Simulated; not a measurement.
## Run report: TiH4O4, geometry relaxation

- system: TiH4O4, SMILES O[Ti](O)(O)O
- method: HF/STO-3G, RHF

The geometry comes from this level: PBE0-D4/def2-TZVP. Figures and captions count atoms from 1; the log counts them from 0 in places.

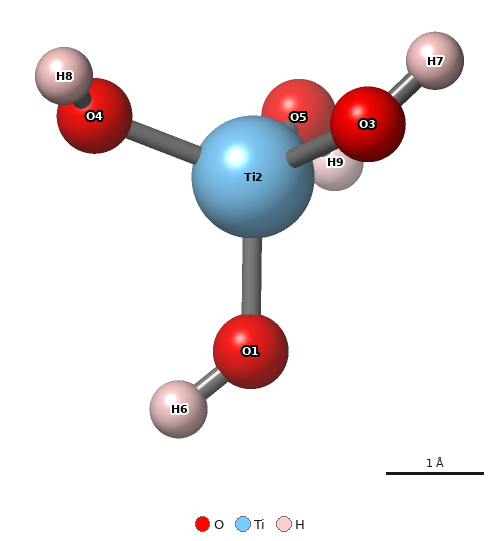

*The structure as given in the input (ball-and-stick view, seen at a tilt; atoms are numbered from 1 in the order of the input). Sticks mark near contacts.*

Bond lengths as drawn: H–O 0.96 Å and O–Ti 1.80 Å.

Input file
```yaml
crystal:
  periodic: [false, false, false]
  atoms:
    - symbol: O
      position_ang: [-0.125250, 1.268390, -1.272730]
    - symbol: Ti
      position_ang: [0.000070, 0.000090, -0.000050]
    - symbol: O
      position_ang: [1.651710, -0.715310, -0.066120]
    - symbol: O
      position_ang: [-1.235630, -1.279200, -0.283830]
    - symbol: O
      position_ang: [-0.290490, 0.726280, 1.622320]
    - symbol: H
      position_ang: [-0.813470, 1.413950, -1.922910]
    - symbol: H
      position_ang: [2.270980, -0.885970, 0.644480]
    - symbol: H
      position_ang: [-1.123140, -2.176250, -0.600550]
    - symbol: H
      position_ang: [-0.334770, 1.648010, 1.879390]
basis:
  gaussian: {orbitals: STO-3G}
relax: {f_tol: 0.002}
magnetization: {spin_polarized: false, initial_magnetization: 0}
hamiltonian: {xc: hf}
output: {orbitals: {seedname: orbitals}}
```

Run on 1 thread of Arm Neoverse N1, 98 GiB of memory available, shared host.

Run as:
```bash
dft run molecule.yaml --threads 1 --pin off --max-ram 3480MiB --events-out events.jsonl --progress --plain --runs-dir runs
```

The program's output
```
The last accepted step is kept in runs//last_step.txt (removed where the run ends without a failure and the disk answers)
Functional definition: HF
  name "HF"
  exchange = exact_x
  correlation = 0
619 factors; integrals over basis functions are off by at most 4.6e-5 eV
mean field evaluation 1: about -30955.6009 eV, gradient 4.3e1 eV
mean field evaluation 2: about -30955.6550 eV, gradient 4.3e1 eV
mean field evaluation 4: about -30961.2995 eV, gradient 2.3e0 eV
mean field evaluation 8: about -30961.3162 eV, gradient 4.0e-4 eV
mean field -30961.31620680 eV, -1137.8073842659 hartree, gradient 9.2e-6 eV, S^2 0.000000; 0 other end points of the search recorded, 0 dependent functions left out
the calculation of the forces begins
reference -30961.31620680 eV, -1137.8073842659 hartree; 29, 29 occupied and 13, 13 virtual orbitals, 619 factors
relax step   1: F+E_penalty+E_count = -30961.31620680 eV  Δ(F+E_penalty+E_count) = +0.000e0 eV  max|allowed force component| = 2.420e0 eV/Å  Δτ_max = 0.0000 Å  (26 SCF iters, accepted)
these checks for a lower state are left out or cut short: starts, cluster_reference, orbital_swaps, neighbouring_geometries, increment
619 factors; integrals over basis functions are off by at most 4.7e-5 eV
mean field evaluation 16: about -30961.5003 eV, gradient 2.9e-4 eV
mean field -30961.50033981 eV, -1137.8141510292 hartree, gradient 2.6e-5 eV, S^2 0.000000; 0 other end points of the search recorded, 0 dependent functions left out
[... from here on the field's lines of each further geometry are left out, up to the last ...]
relax step   2: F+E_penalty+E_count = -30961.50033981 eV  Δ(F+E_penalty+E_count) = -1.841e-1 eV  max|allowed force component| = 1.763e-1 eV/Å  Δτ_max = 0.0492 Å  (23 SCF iters, accepted)
relax step   3: F+E_penalty+E_count = -30961.50942304 eV  Δ(F+E_penalty+E_count) = -9.083e-3 eV  max|allowed force component| = 1.650e-1 eV/Å  Δτ_max = 0.0115 Å  (25 SCF iters, accepted)
relax step   4: F+E_penalty+E_count = -30961.55100108 eV  Δ(F+E_penalty+E_count) = -4.158e-2 eV  max|allowed force component| = 4.489e-1 eV/Å  Δτ_max = 0.0826 Å  (29 SCF iters, accepted)
relax step   5: F+E_penalty+E_count = -30961.55155584 eV  Δ(F+E_penalty+E_count) = -5.548e-4 eV  max|allowed force component| = 6.026e-1 eV/Å  Δτ_max = 0.0141 Å  (23 SCF iters, accepted)
relax step   6: F+E_penalty+E_count = -30961.48378933 eV  Δ(F+E_penalty+E_count) = +6.777e-2 eV  max|allowed force component| = 1.645e0 eV/Å  Δτ_max = 0.1962 Å  (28 SCF iters, rejected (line search))
relax step   7: F+E_penalty+E_count = -30961.58210714 eV  Δ(F+E_penalty+E_count) = -3.055e-2 eV  max|allowed force component| = 1.559e-1 eV/Å  Δτ_max = 0.0981 Å  (28 SCF iters, accepted)
relax step   8: F+E_penalty+E_count = -30961.59234459 eV  Δ(F+E_penalty+E_count) = -1.024e-2 eV  max|allowed force component| = 2.995e-2 eV/Å  Δτ_max = 0.1000 Å  (29 SCF iters, accepted)
relax step   9: F+E_penalty+E_count = -30961.59110439 eV  Δ(F+E_penalty+E_count) = +1.240e-3 eV  max|allowed force component| = 1.744e-1 eV/Å  Δτ_max = 0.0291 Å  (23 SCF iters, rejected (line search))
relax step  10: F+E_penalty+E_count = -30961.59290158 eV  Δ(F+E_penalty+E_count) = -5.570e-4 eV  max|allowed force component| = 1.887e-2 eV/Å  Δτ_max = 0.0145 Å  (23 SCF iters, accepted)
relax step  11: F+E_penalty+E_count = -30961.59329338 eV  Δ(F+E_penalty+E_count) = -3.918e-4 eV  max|allowed force component| = 6.594e-2 eV/Å  Δτ_max = 0.0231 Å  (23 SCF iters, accepted)
relax step  12: F+E_penalty+E_count = -30961.59330461 eV  Δ(F+E_penalty+E_count) = -1.123e-5 eV  max|allowed force component| = 9.604e-2 eV/Å  Δτ_max = 0.0055 Å  (24 SCF iters, accepted)
relax step  13: F+E_penalty+E_count = -30961.59373054 eV  Δ(F+E_penalty+E_count) = -4.259e-4 eV  max|allowed force component| = 2.107e-1 eV/Å  Δτ_max = 0.0833 Å  (29 SCF iters, accepted)
relax step  14: F+E_penalty+E_count = -30961.59502230 eV  Δ(F+E_penalty+E_count) = -1.292e-3 eV  max|allowed force component| = 6.627e-3 eV/Å  Δτ_max = 0.0334 Å  (23 SCF iters, accepted)
relax step  15: F+E_penalty+E_count = -30961.59493294 eV  Δ(F+E_penalty+E_count) = +8.937e-5 eV  max|allowed force component| = 9.855e-2 eV/Å  Δτ_max = 0.0092 Å  (24 SCF iters, rejected (line search))
relax step  16: F+E_penalty+E_count = -30961.59511414 eV  Δ(F+E_penalty+E_count) = -9.183e-5 eV  max|allowed force component| = 1.258e-2 eV/Å  Δτ_max = 0.0045 Å  (24 SCF iters, accepted)
relax step  17: F+E_penalty+E_count = -30961.59267608 eV  Δ(F+E_penalty+E_count) = +2.438e-3 eV  max|allowed force component| = 6.809e-1 eV/Å  Δτ_max = 0.0978 Å  (29 SCF iters, rejected (line search))
relax step  18: F+E_penalty+E_count = -30961.59634767 eV  Δ(F+E_penalty+E_count) = -1.234e-3 eV  max|allowed force component| = 6.847e-2 eV/Å  Δτ_max = 0.0489 Å  (29 SCF iters, accepted)
relax step  19: F+E_penalty+E_count = -30961.59827392 eV  Δ(F+E_penalty+E_count) = -1.926e-3 eV  max|allowed force component| = 9.158e-2 eV/Å  Δτ_max = 0.0498 Å  (29 SCF iters, accepted)
relax step  20: F+E_penalty+E_count = -30961.60193798 eV  Δ(F+E_penalty+E_count) = -3.664e-3 eV  max|allowed force component| = 2.562e-1 eV/Å  Δτ_max = 0.0748 Å  (29 SCF iters, accepted)
relax step  21: F+E_penalty+E_count = -30961.60656956 eV  Δ(F+E_penalty+E_count) = -4.632e-3 eV  max|allowed force component| = 5.063e-2 eV/Å  Δτ_max = 0.0533 Å  (23 SCF iters, accepted)
relax step  22: F+E_penalty+E_count = -30961.60857510 eV  Δ(F+E_penalty+E_count) = -2.006e-3 eV  max|allowed force component| = 1.325e-1 eV/Å  Δτ_max = 0.0274 Å  (23 SCF iters, accepted)
relax step  23: F+E_penalty+E_count = -30961.61039307 eV  Δ(F+E_penalty+E_count) = -1.818e-3 eV  max|allowed force component| = 5.324e-2 eV/Å  Δτ_max = 0.0427 Å  (23 SCF iters, accepted)
relax step  24: F+E_penalty+E_count = -30961.60995955 eV  Δ(F+E_penalty+E_count) = +4.335e-4 eV  max|allowed force component| = 1.732e-1 eV/Å  Δτ_max = 0.0319 Å  (23 SCF iters, rejected (line search))
relax step  25: F+E_penalty+E_count = -30961.61063986 eV  Δ(F+E_penalty+E_count) = -2.468e-4 eV  max|allowed force component| = 9.472e-3 eV/Å  Δτ_max = 0.0159 Å  (25 SCF iters, accepted)
relax step  26: F+E_penalty+E_count = -30961.61066682 eV  Δ(F+E_penalty+E_count) = -2.696e-5 eV  max|allowed force component| = 3.112e-3 eV/Å  Δτ_max = 0.0050 Å  (24 SCF iters, accepted)
the calculation of the forces begins
reference -30961.61067315 eV, -1137.8182057046 hartree; 29, 29 occupied and 13, 13 virtual orbitals, 619 factors
relax step  27: F+E_penalty+E_count = -30961.61067315 eV  Δ(F+E_penalty+E_count) = -6.324e-6 eV  max|allowed force component| = 1.331e-3 eV/Å  Δτ_max = 0.0036 Å  (26 SCF iters, accepted)
```

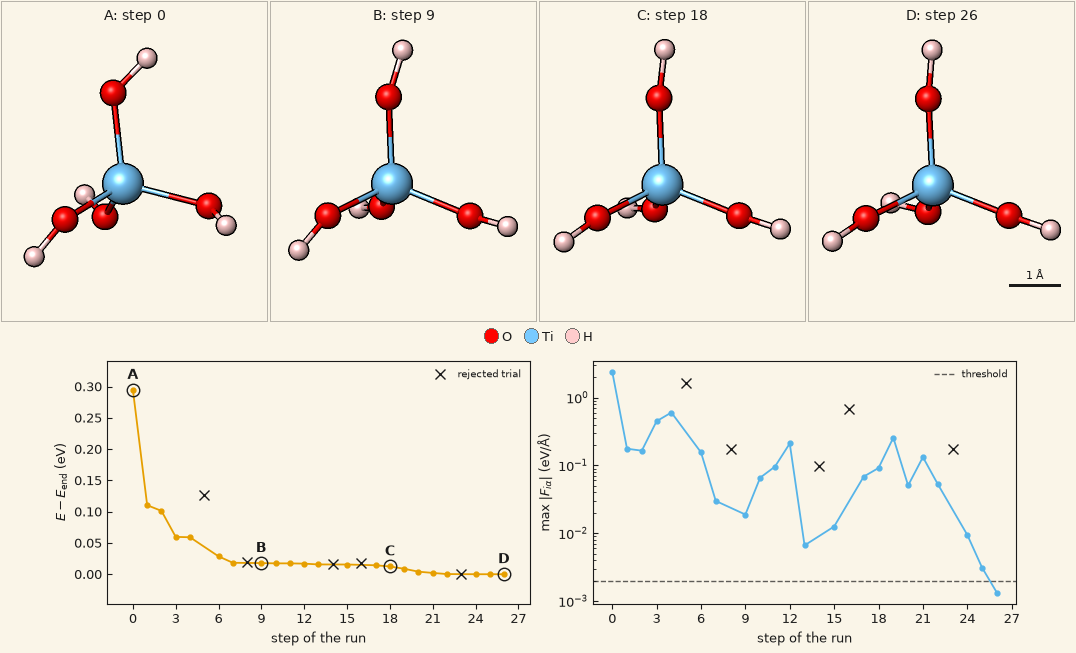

*Frames of the relaxation (ball-and-stick view, seen at a tilt) above the curves, on which the letters mark them (the first geometry is step 0 here and step 1 in the log).*

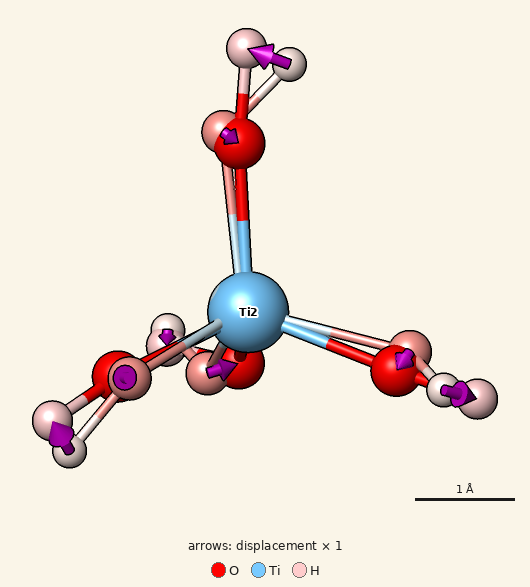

*Start (faint) and end (solid) with the displacements as pink arrows, at true length (ball-and-stick view, seen at a tilt). The two geometries are laid on each other by the best rigid fit.*

The largest move after the best rigid fit is that of H7, 0.47 Å. By element the largest moves are H 0.47 Å, O 0.35 Å, Ti 0.07 Å. Distances before and after: O1–Ti2 1.801 → 1.713 Å, Ti2–O4 1.801 → 1.782 Å, O4–H8 0.958 → 0.977 Å, O1–H6 0.958 → 0.967 Å. Among the angles that change: Ti2–O5–H9 129.6° → 172.9°, Ti2–O3–H7 129.5° → 172.5°, O4–Ti2–O5 108.5° → 105.2°. After 26 geometry steps the energy has fallen by 0.294 eV. Largest force component: 2.4 eV/Å at the start, 0.0013 eV/Å at the end. The line search rejected the trial steps at points 5, 8, 14, 16, 23 (counted from 0) and went back. (Atoms are counted from 1 in the order of the input.)

```
619 factors; integrals over basis functions are off by at most 7.3e-5 eV
mean field -30961.61067315 eV, -1137.8182057046 hartree, gradient 1.9e-5 eV, S^2 0.000000; 1 other end points of the search recorded, 0 dependent functions left out
the calculation of the forces begins
reference -30961.61067315 eV, -1137.8182057046 hartree; 29, 29 occupied and 13, 13 virtual orbitals, 619 factors
Total energy: -30961.61067315 eV, -1137.8182057046 hartree
Atom 0 at    -0.244265     0.929153    -1.375838 Å, force     0.000800    -0.000716     0.000313 eV/Å
Atom 1 at    -0.035396     0.009974     0.054153 Å, force    -0.000639     0.001114     0.001331 eV/Å
Atom 2 at     1.576986    -0.566668     0.088456 Å, force    -0.000408     0.000275    -0.000529 eV/Å
Atom 3 at    -1.166277    -1.367195     0.053983 Å, force     0.000491     0.000783     0.000112 eV/Å
Atom 4 at    -0.424441     0.908736     1.456065 Å, force    -0.000065    -0.000928    -0.000906 eV/Å
Atom 5 at    -0.421830     1.532038    -2.111194 Å, force    -0.000005    -0.000438     0.000298 eV/Å
Atom 6 at     2.488331    -0.858472     0.230071 Å, force    -0.000406     0.000143    -0.000195 eV/Å
Atom 7 at    -1.215854    -2.080149    -0.611827 Å, force     0.000123     0.000341     0.000090 eV/Å
Atom 8 at    -0.557243     1.492571     2.216131 Å, force     0.000108    -0.000574    -0.000514 eV/Å
Dipole moment:     0.260497     0.201138    -0.118520 e Å
```

Trajectory as extended XYZ (Å, eV, eV/Å), 11 of the 27 frames kept, from step=1 to step=27
```
9
Properties=species:S:1:pos:R:3:forces:R:3 step=1 energy=-30961.31621
O    -0.1253    1.2684   -1.2727    1.1668  -1.4017   2.0246
Ti    0.0001    0.0001   -0.0001   -0.0012   0.0005   0.0009
O     1.6517   -0.7153   -0.0661   -2.3410   0.9762  -0.9940
O    -1.2356   -1.2792   -0.2838    0.9482   2.4202   0.8077
O    -0.2905    0.7263    1.6223    0.2279  -1.9950  -1.8401
H    -0.8135    1.4140   -1.9229   -0.9149   0.1570  -0.8181
H     2.2710   -0.8860    0.6445    0.7670  -0.2110   0.9482
H    -1.1231   -2.1763   -0.6006    0.1886  -1.1452  -0.4182
H    -0.3348    1.6480    1.8794   -0.0414   1.1990   0.2891
9
Properties=species:S:1:pos:R:3:forces:R:3 step=4 energy=-30961.55100
O    -0.1060    1.1824   -1.2885    0.2747  -0.2590   0.3464
Ti    0.0001    0.0000    0.0000   -0.0003   0.0007   0.0004
O     1.6345   -0.6285   -0.0521   -0.4033   0.2117  -0.2326
O    -1.1778   -1.2789   -0.2153    0.1383   0.4489   0.2031
O    -0.3506    0.7252    1.5557   -0.0088  -0.4013  -0.3165
H    -0.7494    1.4665   -1.9517   -0.2432   0.1562  -0.2811
H     2.3211   -0.8972    0.5733    0.3057  -0.1332   0.2254
H    -1.2059   -2.1771   -0.5718   -0.0570  -0.3697  -0.1496
H    -0.3660    1.6076    1.9504   -0.0061   0.3457   0.2043
9
Properties=species:S:1:pos:R:3:forces:R:3 step=6 energy=-30961.48379 accepted=F
O    -0.1088    1.0613   -1.3590   -0.9374   1.0047  -1.2905
Ti    0.0000    0.0000    0.0001    0.0016   0.0060   0.0011
O     1.6534   -0.5015    0.0043    1.5437  -0.8052   0.7836
O    -1.0905   -1.3348   -0.1208   -0.5973  -1.6445  -0.7227
O    -0.4541    0.7755    1.4757    0.0062   1.4310   1.2411
H    -0.6071    1.5924   -2.0408    0.8774  -0.9457   1.2283
H     2.4589   -0.9224    0.4166   -1.4664   0.7506  -0.7367
H    -1.4025   -2.2016   -0.5038    0.5652   1.5558   0.6712
H    -0.4492    1.5310    2.1275    0.0068  -1.3526  -1.1753
9
Properties=species:S:1:pos:R:3:forces:R:3 step=9 energy=-30961.59110 accepted=F
O    -0.1230    1.0352   -1.3735   -0.0864   0.0988  -0.1143
Ti    0.0000    0.0008    0.0007    0.0395   0.0470   0.0424
O     1.6556   -0.4824    0.0278    0.1310  -0.0789   0.0725
O    -1.0651   -1.3505   -0.1096   -0.0832  -0.1744  -0.0742
O    -0.4668    0.7994    1.4565    0.0165   0.1005   0.0785
H    -0.5729    1.5949   -2.0248    0.0203  -0.0163   0.0224
H     2.4467   -0.9201    0.3784   -0.0420   0.0229  -0.0220
H    -1.4174   -2.1701   -0.4891    0.0040   0.0264   0.0154
H    -0.4572    1.4929    2.1336    0.0003  -0.0259  -0.0207
9
Properties=species:S:1:pos:R:3:forces:R:3 step=11 energy=-30961.59329
O    -0.1421    1.0259   -1.3798    0.0283  -0.0472   0.0551
Ti    0.0004    0.0007    0.0005   -0.0021   0.0041   0.0005
O     1.6560   -0.4818    0.0484   -0.0601   0.0283  -0.0174
O    -1.0516   -1.3628   -0.1152    0.0270   0.0501   0.0205
O    -0.4620    0.8191    1.4461    0.0073  -0.0547  -0.0659
H    -0.5678    1.6065   -2.0266   -0.0194   0.0310  -0.0353
H     2.4535   -0.9243    0.3723    0.0376  -0.0183   0.0119
H    -1.4292   -2.1711   -0.4912   -0.0156  -0.0305  -0.0126
H    -0.4572    1.4878    2.1455   -0.0031   0.0372   0.0431
9
Properties=species:S:1:pos:R:3:forces:R:3 step=14 energy=-30961.59502
O    -0.1657    1.0016   -1.3855   -0.0028   0.0026  -0.0016
Ti   -0.0002    0.0040    0.0051    0.0049   0.0037   0.0000
O     1.6400   -0.5068    0.0556   -0.0016  -0.0057  -0.0028
O    -1.0628   -1.3548   -0.0875   -0.0031   0.0018   0.0066
O    -0.4237    0.8570    1.4310   -0.0047  -0.0027  -0.0010
H    -0.4856    1.6177   -2.0598    0.0061  -0.0054   0.0014
H     2.4956   -0.8884    0.2977    0.0009   0.0047  -0.0033
H    -1.4495   -2.1632   -0.4548    0.0013  -0.0002  -0.0031
H    -0.5481    1.4328    2.1982   -0.0009   0.0013   0.0038
9
Properties=species:S:1:pos:R:3:forces:R:3 step=17 energy=-30961.59268 accepted=F
O    -0.2006    0.9854   -1.3649   -0.0851   0.2972  -0.3548
Ti   -0.0163    0.0033    0.0254   -0.0574  -0.0308   0.0039
O     1.6021   -0.5584    0.0613    0.6809  -0.1640   0.1428
O    -1.1141   -1.3429   -0.0380   -0.1303  -0.2353  -0.0750
O    -0.4195    0.8669    1.4480    0.0141   0.0614   0.0789
H    -0.3971    1.5904   -2.1006    0.0741  -0.2255   0.2759
H     2.5280   -0.8177    0.2313   -0.5845   0.1503  -0.1123
H    -1.4120   -2.1536   -0.4854    0.0784   0.1622   0.0703
H    -0.5706    1.4266    2.2229    0.0097  -0.0155  -0.0296
9
Properties=species:S:1:pos:R:3:forces:R:3 step=19 energy=-30961.59827
O    -0.2091    0.9882   -1.3607    0.0000   0.0332  -0.0509
Ti   -0.0220    0.0015    0.0271    0.0382  -0.0458  -0.0481
O     1.6022   -0.5458    0.0721    0.0287   0.0131   0.0089
O    -1.1125   -1.3542   -0.0386   -0.0806  -0.0916  -0.0004
O    -0.4349    0.8566    1.4532    0.0020   0.0420   0.0596
H    -0.4124    1.5878   -2.0921    0.0055  -0.0058   0.0089
H     2.5093   -0.8346    0.2452   -0.0135  -0.0023  -0.0095
H    -1.3919   -2.1530   -0.5147    0.0312   0.0391   0.0039
H    -0.5287    1.4534    2.2084   -0.0115   0.0180   0.0277
9
Properties=species:S:1:pos:R:3:forces:R:3 step=22 energy=-30961.60857
O    -0.2414    0.9539   -1.3626    0.0052  -0.0061  -0.0084
Ti   -0.0341    0.0045    0.0477   -0.0260  -0.0251   0.0025
O     1.5818   -0.5639    0.0803    0.0028  -0.0038  -0.0074
O    -1.1595   -1.3646    0.0284    0.0218   0.1325   0.1138
O    -0.4234    0.8823    1.4649    0.0053  -0.0028  -0.0196
H    -0.4047    1.5581   -2.1004    0.0014  -0.0113   0.0137
H     2.4945   -0.8516    0.2231   -0.0157   0.0021  -0.0041
H    -1.2728   -2.1038   -0.5937    0.0103  -0.0884  -0.1047
H    -0.5404    1.4852    2.2123   -0.0051   0.0029   0.0142
9
Properties=species:S:1:pos:R:3:forces:R:3 step=24 energy=-30961.60996 accepted=F
O    -0.2506    0.9216   -1.3797    0.0109   0.0681  -0.0478
Ti   -0.0327    0.0155    0.0556   -0.1080  -0.1732   0.0155
O     1.5751   -0.5726    0.0862    0.0419   0.0198   0.0086
O    -1.1675   -1.3634    0.0599    0.0356   0.0093  -0.0280
O    -0.4205    0.9146    1.4566    0.0079   0.0250   0.0144
H    -0.4177    1.5243   -2.1177    0.0000  -0.0028   0.0009
H     2.4894   -0.8546    0.2293   -0.0013  -0.0027  -0.0027
H    -1.2090   -2.0713   -0.6138    0.0102   0.0526   0.0414
H    -0.5665    1.4859    2.2237    0.0028   0.0039  -0.0024
9
Properties=species:S:1:pos:R:3:forces:R:3 step=27 energy=-30961.61067
O    -0.2443    0.9292   -1.3758    0.0008  -0.0007   0.0003
Ti   -0.0354    0.0100    0.0542   -0.0006   0.0011   0.0013
O     1.5770   -0.5667    0.0885   -0.0004   0.0003  -0.0005
O    -1.1663   -1.3672    0.0540    0.0005   0.0008   0.0001
O    -0.4244    0.9087    1.4561   -0.0001  -0.0009  -0.0009
H    -0.4218    1.5320   -2.1112    0.0000  -0.0004   0.0003
H     2.4883   -0.8585    0.2301   -0.0004   0.0001  -0.0002
H    -1.2159   -2.0801   -0.6118    0.0001   0.0003   0.0001
H    -0.5572    1.4926    2.2161    0.0001  -0.0006  -0.0005
```

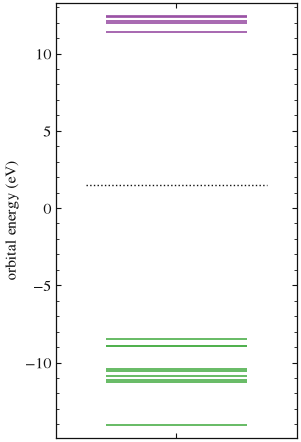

*Orbital energies near the frontier; the dotted line parts filled from empty levels, and levels within 0.02 eV of each other stand side by side.*

Highest filled −8.46 eV, lowest empty 11.39 eV, 19.85 eV apart.

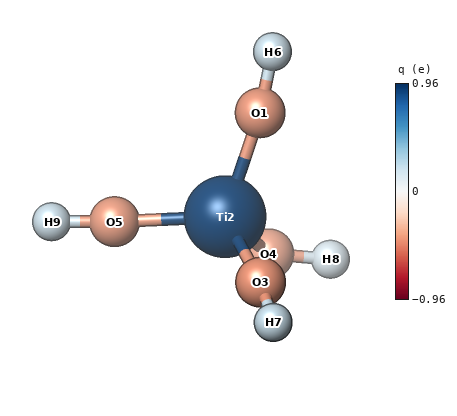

*Mulliken charges, as the colour of each atom (ball-and-stick view, seen at a tilt; atoms are numbered from 1 in the order of the input).*

By element: O −0.43 to −0.42, Ti +0.91 and H +0.17 to +0.21 e.

Summary

- outcome: converged
- total energy: −1137.818206 hartree
- basis functions: 42
- largest force: 0.002 eV/Å
- SCF solution under orbital rotations: stable
- HOMO: −8.46 eV
- LUMO: 11.39 eV
- dipole moment: 1.68 D
- wall time: 57 s
- peak memory: 0.098 GiB
